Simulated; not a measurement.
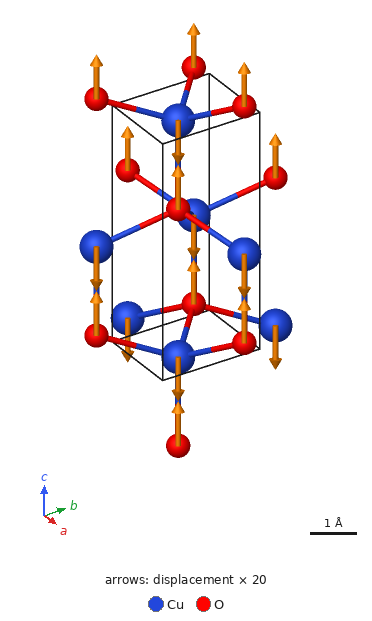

This is a relaxation of a crystal of CuO (a generated structure, set up in P6_3mc). The starting structure is drawn; orange arrows show the displacements (the part carried along by the change of the cell is left out), magnified 20 times.

The picture is a ball-and-stick view of the cell of the calculation, seen slightly off an axis.

The run lets cell and atoms move.

Computed with an electronic-structure code, Kohn-Sham DFT of a periodic cell, PBE, built-in PAW.

Input file:
```yaml
crystal:
  lattice:
    - [3.28802443, 0.0, 0.0]
    - [-1.64401221, 2.84751268, 0.0]
    - [0.0, 0.0, 5.38502486]
  atoms:
    - { symbol: Cu, position: [0.6666666667, 0.3333333333, 0.0] }
    - { symbol: Cu, position: [0.3333333333, 0.6666666667, 0.5] }
    - { symbol: O, position: [0.6666666667, 0.3333333333, 0.6252] }
    - { symbol: O, position: [0.3333333333, 0.6666666667, 0.1252] }
hamiltonian:
  xc: pbe
  pseudopotentials: { kind: paw }
kpoints:
  mp_grid: { grid: [9, 9, 5] }
scf:
  occupations: { method: fermi_dirac, width: 0.05 }
output:
  forces: true
  stress: true
  eigenvalues: true
  write_density: true
  write_potential: true
  elf: true
  volumetric_format: npy
relax:
  f_tol: 0.01
  max_steps: 40
  cell: { stress_tol: 0.05, p_target: 2.0 }
```

Command:
```bash
dft run input.yaml --threads 2 --pin off --max-ram 5632MiB --backend cpu --events-out ev --progress --plain --runs-dir out
```

### What happened in the run?

Over 7 accepted moves (9 points after the start) the energy falls by 34.6 meV per atom. With the target pressure of 2 GPa, the enthalpy E + pV changes by −50.0 meV per atom. Largest force component: 0.074 eV/Å at the start, under 0.0001 eV/Å at the end. Pressure: −9.13 GPa at the start and 1.99 GPa at the end. At 2 points the geometry stayed and the basis and grid were re-selected for the new cell (energy shift of 2.9 meV per atom at most each time). The largest moves relative to the cell, 0.051 Å, are those of Cu and O atoms. Largest moves by element: Cu 0.051 Å, O 0.051 Å. The drawn cell changes as follows: a = b 3.288 → 3.124 Å (−5.0 %), c unchanged at 5.385 Å; the volume changes by −9.8 %. Near-neighbour distances that change, for instance: Cu–O 2.018 → 1.917 Å, Cu–O 2.015 → 1.963 Å. Bond angles that change, for instance: O–Cu–O 109.4° → 105.4°, Cu–O–Cu 109.4° → 105.4°, Cu–O–Cu 109.6° → 113.3°. The space group stays P6_3mc (No. 186). Cost: 29 s on 2 threads of Arm Neoverse V2 (shared host), peak memory 0.32 GiB.
